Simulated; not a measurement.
```sh
dft run in.yaml --threads 2 --pin off --events-out ev --progress --plain --max-ram 4352MiB
```

```yaml
crystal:
  periodic: [false, false, false]
  atoms:
    - {symbol: F, position_ang: [-1.405195, 1.871676, 0.422643]}
    - {symbol: Si, position_ang: [0.022689, 1.308423, 0.821447]}
    - {symbol: C, position_ang: [0.645902, -0.152156, 0.244505]}
    - {symbol: Al, position_ang: [-0.256229, -1.326667, -0.954729]}
    - {symbol: H, position_ang: [0.615902, 2.297775, 1.743241]}
    - {symbol: H, position_ang: [1.641616, -0.385213, 0.620793]}
    - {symbol: H, position_ang: [-1.706484, -0.941347, -1.471718]}
    - {symbol: H, position_ang: [0.441800, -2.672481, -1.426182]}
basis:
  gaussian: {orbitals: def2-TZVPP}
hamiltonian: {xc: r2scan, dispersion: d4}
```

Describe the molecule in this file.

The molecule is CH₄AlFSi. Its SMILES string is `F/[SiH]=[CH]\[AlH2]`. Among its groups: Si–H bond. This geometry has Cs symmetry. All atoms lie on one plane. Coordination: 1 Si trigonal planar; 1 C trigonal planar; 1 Al trigonal planar.

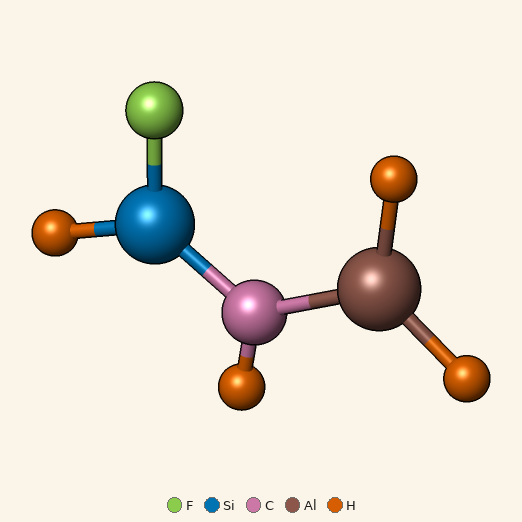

The r2SCAN-D4/def2-TZVPP run behind this (8 atoms in its input) took 1.6 s on 2 threads of AMD EPYC 9R45. The host was shared, and the program was a development build.
